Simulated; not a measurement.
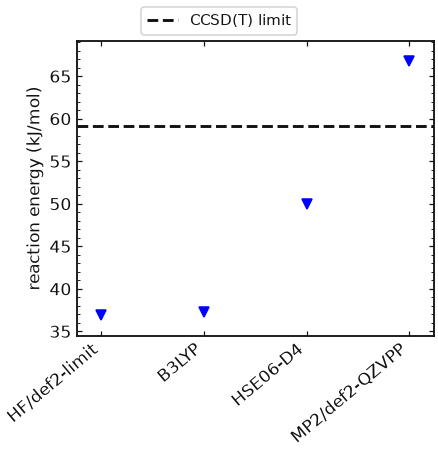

Electronic reaction energy of C₆H₁₀ (C1CC1C1CC1) + H₂O (O) → C₃H₆O (OC1CC1) + C₃H₆ (C1CC1) (SMILES in brackets) at several levels (functionals in def2-TZVPP unless a basis is named), isolated molecules at PBE0-D4 triple-zeta geometries, minima by their frequencies, no zero-point or thermal terms. The line is frozen-core CCSD(T) at the basis limit (MP2 extrapolated from triple and quadruple zeta, plus CCSD(T) less MP2 in a smaller set). No dispersion term is added to B3LYP. The distance of MP2/def2-QZVPP to the limit includes basis error. The limit lies 4.5 kJ/mol from CCSD(T)/def2-TZVPP, so the line itself is uncertain by a part of that.

Which level comes closest to the line (CCSD(T) limit), and which misses most?

Answer. Closest MP2/def2-QZVPP (66.7 kJ/mol), against 59.1 kJ/mol; farthest HF/def2-limit (36.9 kJ/mol).

What range do the values span, the line included?

Answer. From 36.9 kJ/mol (HF/def2-limit) to 66.7 kJ/mol (MP2/def2-QZVPP).

Note: one conformer of each flexible molecule.
